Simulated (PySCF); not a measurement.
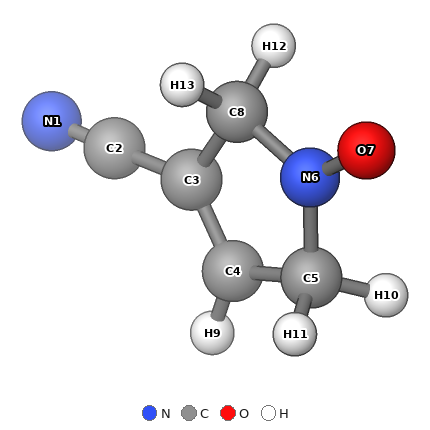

First-order isotropic EPR spectrum (fast tumbling, first derivative) of C₅H₅N₂O, SMILES N#CC1=CCN([O])C1, doublet at 9.75 GHz, Lorentzian lines of 0.03 mT full width at half height, from computed g and hyperfine couplings (B3LYP/pcH-1 (IGLO-III on C, IGLO-III on N and IGLO-III on O), PySCF 2.14.0, at a PBE0-D3(BJ)/def2-SVP geometry (no frequency check), gas phase); values of one conformer, averaged over methyl-type rotors alone; no vibrational averaging; dilute isotopes left out. The SMILES is one Lewis form and needn't show where the spin sits.

Give g and the hyperfine couplings.

g_iso = 2.0058, which centres the spectrum at 347.3 mT; it spans 9.6 mT.

| nuclei | isotope | a (mT) | a (MHz) |
| --- | --- | --- | --- |
| H11 | ¹H | 2.00 | 56.2 |
| H10 | ¹H | 1.99 | 55.8 |
| H13 | ¹H | 1.98 | 55.5 |
| H12 | ¹H | 1.96 | 55.2 |
| N6 | ¹⁴N | 0.79 | 22.3 |
| H9 | ¹H | −0.07 | −1.9 |

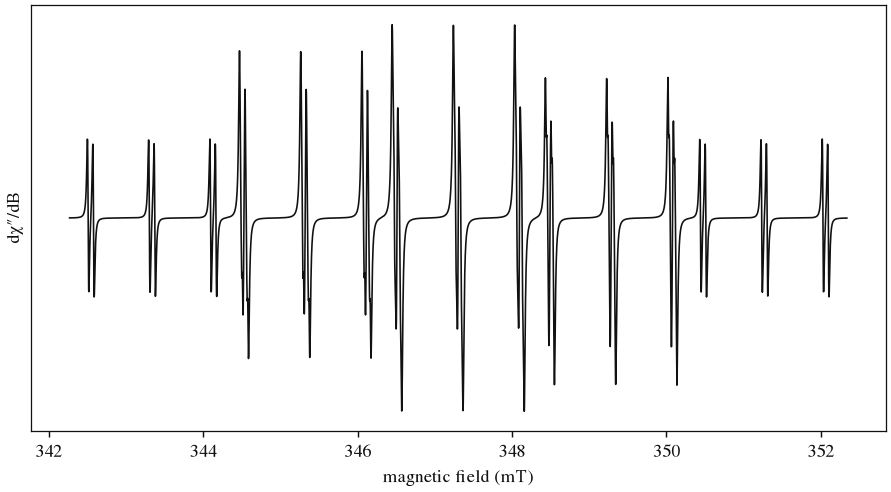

Time and hardware: the PySCF run behind this (13 atoms in its input) took 95 s of wall time on one thread (processor not recorded).
